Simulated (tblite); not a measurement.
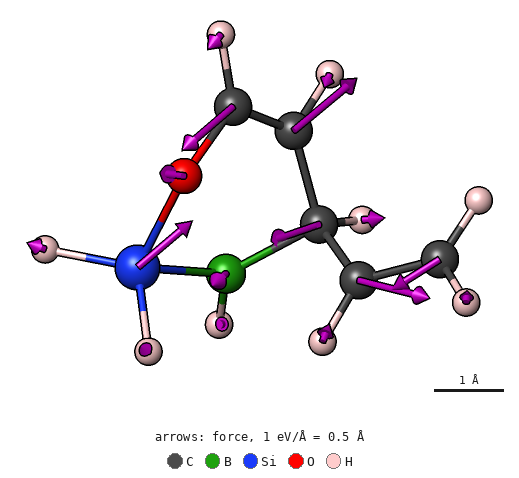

Starting geometry of C5H9BOSi with the computed forces as purple arrows. The picture is a ball-and-stick view, seen face on.

Method: GFN2-xTB geometry optimisation, gas phase (tblite). 

What follows when this structure is relaxed?

It isn't relaxed: the largest force vector, on a C atom, is 2.79 eV/Å. The final displacements have little in common with the starting forces (cosine between the two patterns 0.12). The energy falls by 0.996 eV in 171 geometry steps. An H atom moves most after the best rigid fit: 2.36 Å. By element the largest moves are H 2.36 Å, C 1.05 Å, B 0.72 Å, O 0.66 Å, Si 0.28 Å. Among the contacts that change: B–C 2.466 → 1.978 Å, O–Si 1.760 → 1.657 Å, C–O 1.406 → 1.344 Å, C–C 1.465 → 1.508 Å. Among the angles between lasting bonds that change: C–C–B 107.0° → 79.6°, B–Si–H 106.9° → 120.4°, B–C–C 106.4° → 119.9°. Among other motions, torsion angles change about C–C by about 100°, C–O by about 30°. Cost: 2.2 s on 1 thread of Arm Neoverse N1, with other jobs on the host.
